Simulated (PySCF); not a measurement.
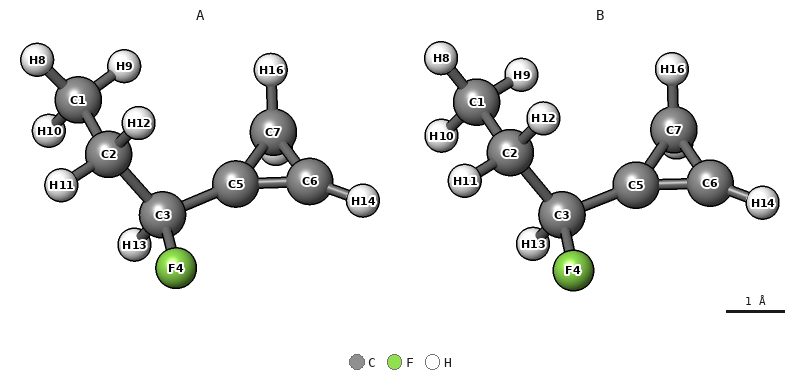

Two geometries of C₆H₉F, drawn at one scale. One is the start of a relaxation, the other its converged end. The picture is a ball-and-stick view, seen from a free direction.

These are results of PySCF, PBE0-D3(BJ)/def2-SVP geometry optimisation, gas phase, not measurements. 

> Which geometry has the lower energy?

Structure A is the relaxed one. The start comes from GFN2-xTB. An H atom moves most after the best rigid fit: 0.22 Å. By element the largest moves are H 0.22 Å, F 0.08 Å, C 0.08 Å. Some distances before and after: C–H 1.061 → 1.086 Å, C–H 1.085 → 1.103 Å, C–F 1.388 → 1.378 Å, C–C 1.533 → 1.523 Å. Bond angles that change, for instance: C–C–C 111.8° → 113.9°, F–C–H 105.5° → 107.6°. The energy falls by 1.34 kcal/mol in 7 geometry steps. The largest force component goes from 1 to 0.019 eV/Å.

The PBE0-D3(BJ)/def2-SVP geometry optimisation behind this (16 atoms in its input) took 97 s of wall time on one thread (processor not recorded).
